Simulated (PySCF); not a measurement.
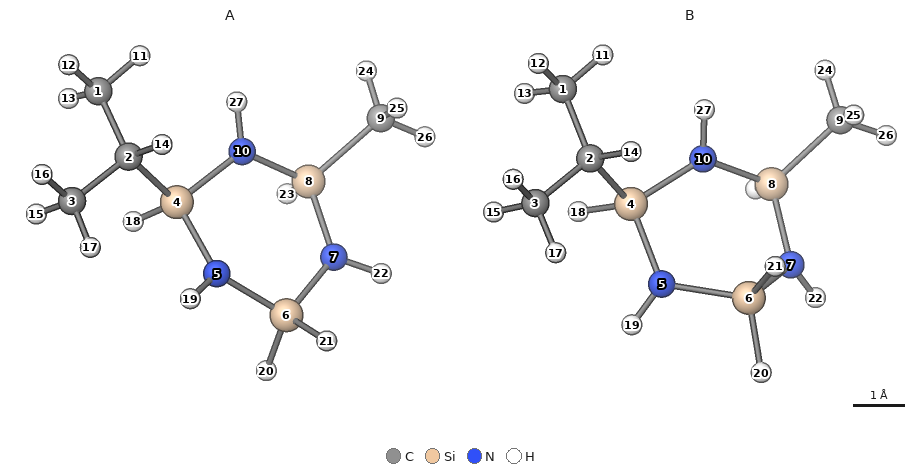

Two geometries of C₄H₁₇N₃Si₃, drawn at one scale. One is the start of a relaxation, the other its converged end. The picture is a ball-and-stick view, seen at a tilt.

These are results of PySCF 2.14.0, density-fitted response routines, PBE0-D3(BJ)/def2-SVP geometry optimisation, gas phase, not measurements. 

Which geometry has the lower energy?

Answer. Structure B is the relaxed one. The start comes from GFN2-xTB. Its atoms were then displaced at random by about 0.01 Å. The atom that moves furthest after the best rigid fit is H21 (1.54 Å). Largest moves by element: H 1.54 Å, N 0.57 Å, Si 0.45 Å, C 0.12 Å. Near-neighbour distances that change, for instance: Si8–N10 1.702 → 1.748 Å, C1–H13 1.059 → 1.103 Å, Si8–H23 1.461 → 1.501 Å, Si6–N7 1.711 → 1.745 Å. Among the angles between lasting bonds that change: Si6–N7–Si8 128.9° → 120.5°, Si4–N5–Si6 127.6° → 120.1°, N10–Si4–H18 107.4° → 114.6°. Among other motions, torsion angles change about N5–Si6 by about 80°, Si6–N7 by about 70°, Si4–N5 by about 55°. Over 31 geometry steps the energy falls by 11.3 kcal/mol. Cost: 58 min on 1 thread of Intel(R) Xeon(R) Processor @ 2.50GHz, on a shared host.
